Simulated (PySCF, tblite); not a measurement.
# C2H5NO2S: diradical character

What do calculations give for the diradical character of C2H5NO2S (`CS(=O)(=O)[C]N`)?

Computed with tblite 0.8.0 and PySCF 2.14.0 and routines of our own; the level stands in each step. Atoms count from 0.

## Step 1: The system as given

11 atoms, charge 0, high-spin multiplicity 3; geometry from: distance geometry.

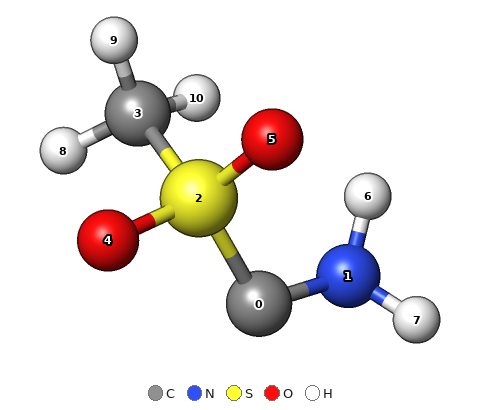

The starting geometry (carbon grey, nitrogen blue, sulfur yellow, oxygen red, hydrogen white).

## Step 2: Optimising the geometry with GFN2-xTB, multiplicity 3

The job: settings as JSON, then the geometry in Å.

```
{"job": {"kind": "relax", "method": "GFN2-xTB"}, "charge": 0, "multiplicity": 3}
C      1.134300    -0.919300     0.365700
N      1.995800    -0.161800    -0.490100
S     -0.346700    -0.120400     0.853700
C     -1.374000     0.063400    -0.587800
O     -1.128000    -1.029500     1.778400
O     -0.130400     1.170900     1.564200
H      1.650200     0.777200    -0.736400
H      2.974000    -0.080500    -0.163000
H     -1.825700    -0.919000    -0.880200
H     -2.202500     0.732600    -0.317300
H     -0.747000     0.486300    -1.387200
```

On the command line:

```sh
> OMP_NUM_THREADS=1 python exch_run.py task.json out
```

This one command runs all jobs of the session in turn.

Standard output:

```text
step      E/eV     max force
  0    -568.76714    5.661
  1    -569.28081    1.905
  2    -569.35216    0.884
  3    -569.40909    0.599
  4    -569.43975    0.525
  5    -569.45715    0.283
  6    -569.46244    0.251
  7    -569.47068    0.265
  8    -569.47698    0.295
  9    -569.48260    0.248
 10    -569.48621    0.215
 11    -569.49015    0.206
 12    -569.49662    0.340
 13    -569.50500    0.440
 14    -569.51087    0.338
 15    -569.51474    0.161
 16    -569.51750    0.165
 17    -569.51979    0.208
 18    -569.52316    0.248
 19    -569.52605    0.183
 20    -569.52844    0.147
 21    -569.53073    0.146
 22    -569.53367    0.181
 23    -569.53708    0.230
 24    -569.53985    0.173
 25    -569.54225    0.171
 26    -569.54447    0.170
 27    -569.54858    0.180
 28    -569.55318    0.191
 29    -569.55745    0.154
 30    -569.56068    0.173
 31    -569.56447    0.193
 32    -569.56900    0.203
 33    -569.57404    0.175
 34    -569.57638    0.260
 35    -569.58002    0.185
 36    -569.58235    0.139
 37    -569.58696    0.148
 38    -569.58967    0.183
 39    -569.59312    0.131
 40    -569.59478    0.126
 41    -569.59601    0.095
 42    -569.59719    0.102
 43    -569.59879    0.091
 44    -569.60077    0.103
 45    -569.60181    0.106
 46    -569.60266    0.052
 47    -569.60295    0.053
 48    -569.60313    0.038
 49    -569.60336    0.056
 50    -569.60367    0.042
 51    -569.60391    0.052
 52    -569.60405    0.029
 53    -569.60414    0.025
 54    -569.60423    0.039
 55    -569.60434    0.042
 56    -569.60447    0.033
 57    -569.60463    0.032
 58    -569.60478    0.030
 59    -569.60490    0.033
 60    -569.60500    0.032
 61    -569.60507    0.021
 62    -569.60514    0.024
 63    -569.60521    0.024
 64    -569.60529    0.028
 65    -569.60544    0.036
 66    -569.60568    0.054
 67    -569.60601    0.056
 68    -569.60641    0.057
 69    -569.60689    0.067
 70    -569.60758    0.080
 71    -569.60854    0.086
 72    -569.60951    0.096
 73    -569.61013    0.093
 74    -569.61015    0.105
 75    -569.61096    0.049
 76    -569.61125    0.069
 77    -569.61167    0.071
 78    -569.61203    0.062
 79    -569.61236    0.055
 80    -569.61264    0.052
 81    -569.61298    0.057
 82    -569.61344    0.066
 83    -569.61398    0.068
 84    -569.61442    0.059
 85    -569.60592    0.352
 86    -569.61475    0.037
 87    -569.61489    0.031
 88    -569.61524    0.065
 89    -569.61536    0.041
 90    -569.61557    0.025
 91    -569.61563    0.026
 92    -569.61568    0.021
 93    -569.61573    0.024
 94    -569.61576    0.012
```

The steps of the relaxation: (not every step is listed)

```
step  energy from step 0 (eV)  largest force (eV/Å)
   0                   0.0000                5.6607
   1                  -0.5137                1.9049
   2                  -0.5850                0.8838
   3                  -0.6419                0.5993
   4                  -0.6726                0.5250
   5                  -0.6900                0.2827
   6                  -0.6953                0.2508
   7                  -0.7035                0.2646
   8                  -0.7098                0.2946
  16                  -0.7504                0.1648
  24                  -0.7727                0.1734
  32                  -0.8019                0.2033
  40                  -0.8276                0.1262
  48                  -0.8360                0.0382
  56                  -0.8373                0.0329
  64                  -0.8381                0.0277
  72                  -0.8424                0.0959
  80                  -0.8455                0.0522
  88                  -0.8481                0.0650
  89                  -0.8482                0.0407
  90                  -0.8484                0.0254
  91                  -0.8485                0.0258
  92                  -0.8485                0.0206
  93                  -0.8486                0.0237
  94                  -0.8486                0.0122
```

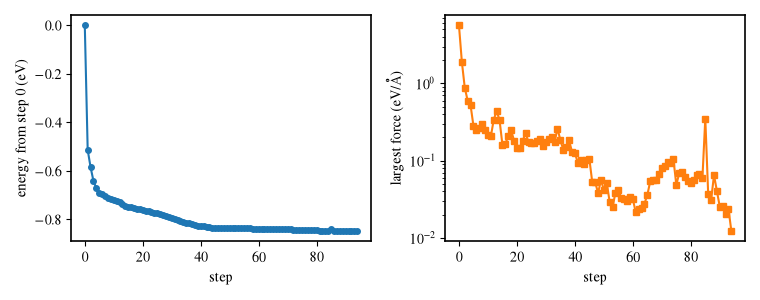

Energy and force, step by step.

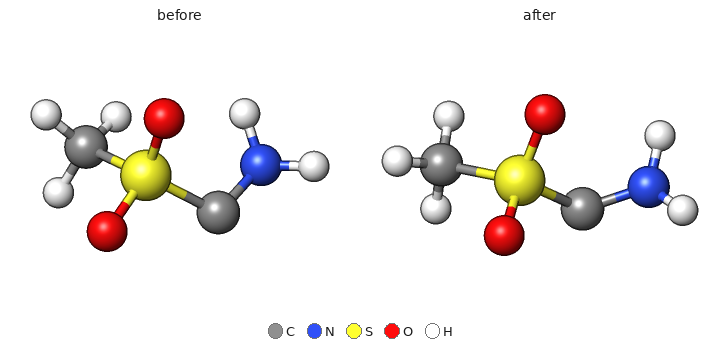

The geometry before (left) and after (right).

Close pairs (by a distance rule), those that changed most:

```
  bond  before (Å)  after (Å)  change (Å)
 C0–N1       1.431      1.334      -0.097
 S2–O4       1.514      1.442      -0.072
 C0–S2       1.752      1.794      +0.042
 S2–O5       1.490      1.448      -0.041
 S2–C3       1.780      1.819      +0.040
 C3–H8       1.120      1.082      -0.039
C3–H10       1.100      1.082      -0.019
 N1–H7       1.035      1.016      -0.018
```

The end geometry stands in the next job.

## Step 3: Geometry optimisation at PBE0-D3(BJ)/def2-SVP, multiplicity 3

The job: settings as JSON, then the geometry in Å.

```
{"job": {"kind": "geom", "xc": "PBE0", "basis": "def2-SVP", "d3": "d3bj", "grid": 1, "mult": 3}, "charge": 0, "multiplicity": 3}
C      1.013840    -0.707624    -0.309479
N      2.251396    -0.217527    -0.223268
S     -0.321842     0.032087     0.632449
C     -1.717601     0.019711    -0.534493
O     -0.677871    -0.795911     1.757746
O      0.067410     1.401967     0.896046
H      2.453758     0.705059    -0.599667
H      2.846493    -0.472621     0.560315
H     -1.728863    -0.957128    -0.998732
H     -2.626553     0.193727     0.027689
H     -1.549317     0.803501    -1.260532
```

Standard output:

```text
step   0  E = -681.63109890  max force = 0.021740
step   1  E = -681.63425812  max force = 0.013305
step   2  E = -681.63499232  max force = 0.004264
step   3  E = -681.63535384  max force = 0.008319
step   4  E = -681.63577546  max force = 0.010662
step   5  E = -681.63610314  max force = 0.004378
step   6  E = -681.63636726  max force = 0.002360
step   7  E = -681.63646732  max force = 0.002309
step   8  E = -681.63653366  max force = 0.001359
step   9  E = -681.63654636  max force = 0.000476
step  10  E = -681.63655226  max force = 0.000290
optimisation converged
```

It took 2.1 min on 1 thread of Arm Neoverse N1, shared host; peak memory 0.47 GiB.

Relaxation path:

```
step  energy from step 0 (eV)  largest force component (eV/Å)
   0                   0.0000                          1.1179
   1                  -0.0860                          0.6842
   2                  -0.1059                          0.2193
   3                  -0.1158                          0.4278
   4                  -0.1273                          0.5483
   5                  -0.1362                          0.2251
   6                  -0.1434                          0.1214
   7                  -0.1461                          0.1187
   8                  -0.1479                          0.0699
   9                  -0.1482                          0.0245
  10                  -0.1484                          0.0149
```

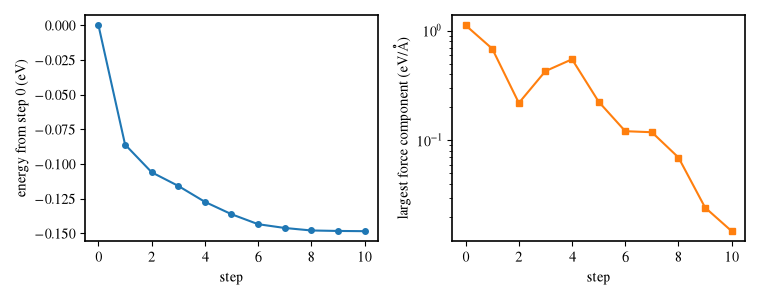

Energy and force, step by step.

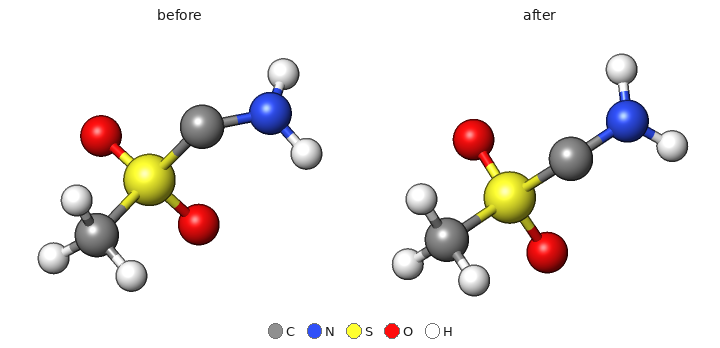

Before and after, at one scale.

Distances of close pairs at the start and the end, largest changes first:

```
  bond  before (Å)  after (Å)  change (Å)
 S2–C3       1.819      1.774      -0.045
 C0–S2       1.794      1.769      -0.025
 S2–O4       1.442      1.465      +0.023
 S2–O5       1.448      1.465      +0.017
 C3–H9       1.083      1.098      +0.016
 C3–H8       1.082      1.097      +0.015
C3–H10       1.082      1.097      +0.015
 C0–N1       1.334      1.339      +0.005
```

The end geometry stands in the next job.

```
                       at the end point  value
point group (found at 0.08 Å tolerance)     Cs
                      dipole moment (D)    n/a
                                   ⟨S²⟩  2.007
```

## Step 4: Geometry optimisation at PBE0-D3(BJ)/def2-SVP, multiplicity 1 (broken symmetry allowed)

The job: settings as JSON, then the geometry in Å.

```
{"job": {"kind": "geom", "xc": "PBE0", "basis": "def2-SVP", "d3": "d3bj", "grid": 1, "mult": 1, "from_first": true, "bs": true}, "charge": 0, "multiplicity": 1}
C      1.014509    -0.246800    -0.558912
N      2.293948    -0.184578    -0.169795
S     -0.322424     0.203182     0.508345
C     -1.759959    -0.075933    -0.493062
O     -0.349386    -0.745824     1.624303
O     -0.222216     1.638454     0.784896
H      2.789870     0.704145    -0.161433
H      2.693332    -0.917938     0.412069
H     -1.799786    -1.136624    -0.769482
H     -2.612999     0.191558     0.145270
H     -1.714040     0.575601    -1.374125
```

Standard output:

```text
step   0  E = -681.62085080  max force = 0.005985
step   1  E = -681.62103993  max force = 0.003668
step   2  E = -681.62387082  max force = 0.020089
step   3  E = -681.65322577  max force = 0.043359
step   4  E = -681.68085682  max force = 0.014871
step   5  E = -681.68438299  max force = 0.008420
step   6  E = -681.68492379  max force = 0.006954
step   7  E = -681.68602772  max force = 0.004835
step   8  E = -681.68801082  max force = 0.008361
step   9  E = -681.68865073  max force = 0.006122
step  10  E = -681.68879533  max force = 0.004816
step  11  E = -681.68920752  max force = 0.002298
step  12  E = -681.68924773  max force = 0.001354
step  13  E = -681.68925482  max force = 0.000345
optimisation converged
```

Run time: 3 min. Hardware: 1 thread of Arm Neoverse N1, shared host; peak memory 0.47 GiB.

Along the way:

```
step  energy from step 0 (eV)  largest force component (eV/Å)
   0                   0.0000                          0.3078
   1                  -0.0051                          0.1886
   2                  -0.0822                          1.0330
   3                  -0.8810                          2.2296
   4                  -1.6328                          0.7647
   5                  -1.7288                          0.4330
   6                  -1.7435                          0.3576
   7                  -1.7736                          0.2486
   8                  -1.8275                          0.4299
   9                  -1.8449                          0.3148
  10                  -1.8489                          0.2476
  11                  -1.8601                          0.1182
  12                  -1.8612                          0.0696
  13                  -1.8614                          0.0177
```

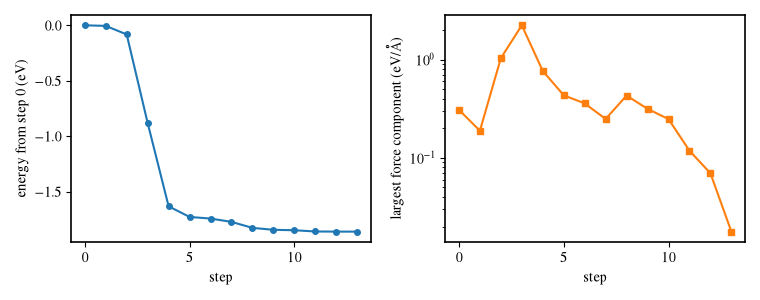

Energy and force, step by step.

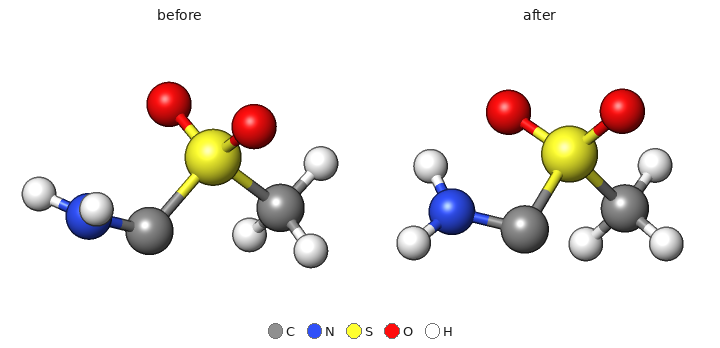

Before and after, at one scale.

Distances of close pairs at the start and the end, largest changes first:

```
 bond  before (Å)  after (Å)  change (Å)
C0–S2       1.769      1.834      +0.065
C0–N1       1.339      1.294      -0.044
N1–H7       1.018      1.039      +0.021
S2–O4       1.465      1.478      +0.012
S2–O5       1.465      1.460      -0.005
N1–H6       1.018      1.018      +0.001
C3–H8       1.097      1.097      +0.000
S2–C3       1.774      1.774      +0.000
```

Where it ended (Å):

```
atom    x (Å)    y (Å)    z (Å)
  C0   1.1128   0.5056  -0.6759
  N1   2.0661  -0.1752  -0.1256
  S2  -0.2674   0.3898   0.5256
  C3  -1.6254  -0.1444  -0.4839
  O4   0.0265  -0.6783   1.5033
  O5  -0.5311   1.7492   0.9897
  H6   2.9828  -0.2256  -0.5663
  H7   1.9195  -0.6927   0.7632
  H8  -1.4022  -1.1365  -0.8964
  H9  -2.4937  -0.1880   0.1878
 H10  -1.7771   0.6015  -1.2734
```

```
                       at the end point  value
point group (found at 0.08 Å tolerance)     C1
                      dipole moment (D)    n/a
                                   ⟨S²⟩  0.000
```

## Step 5: Diradical character: CASSCF and SC-NEVPT2/def2-SVP (2,2), geometry of multiplicity 3

Settings changed since step 4:

```diff
@@ -1,2 +1,2 @@
-{"job": {"kind": "geom", "xc": "PBE0", "basis": "def2-SVP", "d3": "d3bj", "grid": 1, "mult": 1, "from_first": true, "bs": true}, "charge": 0, "multiplicity": 1}
+{"job": {"kind": "cas", "basis": "def2-SVP", "active": "magnetic"}, "charge": 0, "high_spin_multiplicity": 3}
 C      1.014509    -0.246800    -0.558912
```

With the program's defaults for keys left out, this is: CASSCF and SC-NEVPT2/def2-SVP spin states, gas phase.

Standard output:

```text
start orbitals: natural orbitals of the high-spin HF determinant (converged)
active space: 2 electrons in 2 orbitals, 27 closed; orbitals optimised for multiplicities 3 1
macro   0  E = -679.7747554074  dE =  0.000e+00  |g| = 1.333e-01
macro   1  E = -679.7771141848  dE = -2.359e-03  |g| = 3.501e-02
macro   2  E = -679.7774122905  dE = -2.981e-04  |g| = 1.521e-02
macro   3  E = -679.7774405514  dE = -2.826e-05  |g| = 6.584e-03
macro   4  E = -679.7774496070  dE = -9.056e-06  |g| = 2.453e-03
macro   5  E = -679.7774514116  dE = -1.805e-06  |g| = 1.630e-03
macro   6  E = -679.7774518733  dE = -4.618e-07  |g| = 7.904e-04
macro   7  E = -679.7774519564  dE = -8.308e-08  |g| = 1.988e-04
CASSCF converged, mean energy = -679.7774519564
2S+1 = 3  root 0  E(CAS) = -679.80153079  E(NEVPT2) = -680.71933712  occupations 1.000 1.000
2S+1 = 1  root 0  E(CAS) = -679.75337313  E(NEVPT2) = -680.67234467  occupations 1.555 0.445
2S+1 = 1  root 1  E(CAS) = -679.71138687  E(NEVPT2) = -680.66486828  occupations 1.006 0.994
2S+1 = 1  root 2  E(CAS) = -679.64504459  E(NEVPT2) = -680.61398163  occupations 1.555 0.445
D(spin-spin) = 0.5688 cm-1, E/D = 0.191
D(spin-orbit) = 0.0199 cm-1, D(total) = 0.5878 cm-1, E/D = 0.185
```

Run time: 7.7 s. Hardware: 1 thread of Arm Neoverse N1, shared host; peak memory 0.47 GiB.

In short:

```
                   quantity          value
                 J (CASSCF)      5285 cm⁻¹
                 J (NEVPT2)      5157 cm⁻¹
low less high spin (NEVPT2)  29.5 kcal/mol
         diradical index y0           0.45
               zero-field D     0.588 cm⁻¹
```

Mulliken spin populations of the high-spin state:

```
atom  value (e)
  C0       1.71
  N1       0.10
  S2       0.07
  C3       0.00
  O4       0.04
  O5       0.04
  H6       0.02
  H7       0.02
  H8       0.00
  H9       0.00
 H10       0.00
```

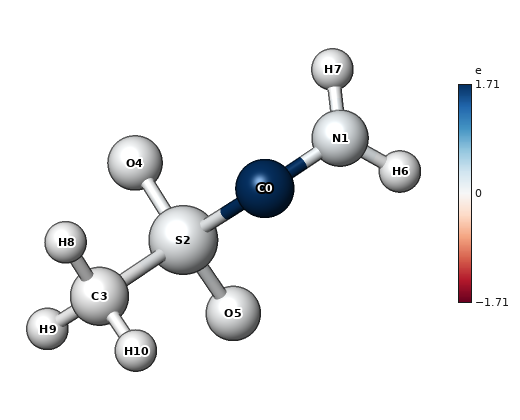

Mulliken spin populations of the high-spin state, as colours on the atoms.

## Step 6: Diradical character: CASSCF and SC-NEVPT2/def2-SVP (2,2), geometry of multiplicity 3

Settings changed since step 5:

```diff
@@ -1,2 +1,2 @@
-{"job": {"kind": "cas", "basis": "def2-SVP", "active": "magnetic"}, "charge": 0, "high_spin_multiplicity": 3}
+{"job": {"kind": "cas", "basis": "def2-SVP", "active": "natural", "max": 6, "thr": 0.006, "orbitals": "high"}, "charge": 0, "high_spin_multiplicity": 3}
 C      1.014509    -0.246800    -0.558912
```

Method: CASSCF and SC-NEVPT2/def2-SVP spin states, gas phase.

Standard output:

```text
start orbitals: natural orbitals of the high-spin HF determinant (converged)
active space: 2 electrons in 2 orbitals, 27 closed; orbitals optimised for multiplicities 3
macro   0  E = -679.8036441599  dE =  0.000e+00  |g| = 2.477e-02
macro   1  E = -679.8038436400  dE = -1.995e-04  |g| = 1.231e-02
macro   2  E = -679.8039060735  dE = -6.243e-05  |g| = 6.526e-03
macro   3  E = -679.8039186002  dE = -1.253e-05  |g| = 4.262e-03
macro   4  E = -679.8039241531  dE = -5.553e-06  |g| = 2.021e-03
macro   5  E = -679.8039247936  dE = -6.405e-07  |g| = 1.024e-03
macro   6  E = -679.8039248951  dE = -1.015e-07  |g| = 2.363e-04
macro   7  E = -679.8039249043  dE = -9.204e-09  |g| = 9.200e-05
CASSCF converged, mean energy = -679.8039249043
2S+1 = 3  root 0  E(CAS) = -679.80392490  E(NEVPT2) = -680.71861985  occupations 1.000 1.000
2S+1 = 1  root 0  E(CAS) = -679.74562580  E(NEVPT2) = -680.66960498  occupations 1.495 0.505
2S+1 = 1  root 1  E(CAS) = -679.71909985  E(NEVPT2) = -680.66317369  occupations 1.005 0.995
2S+1 = 1  root 2  E(CAS) = -679.64799782  E(NEVPT2) = -680.61316726  occupations 1.495 0.505
D(spin-spin) = 0.5955 cm-1, E/D = 0.154
D(spin-orbit) = 0.0204 cm-1, D(total) = 0.6149 cm-1, E/D = 0.150
```

Run time: 4.3 s. Hardware: 1 thread of Arm Neoverse N1, shared host; peak memory 0.47 GiB.

J and the spin gap of this run are not to be taken as properties: the orbitals were optimised for multiplicity 3 alone, so the other state lies too high.

(Part 1 of 4 ends here.)
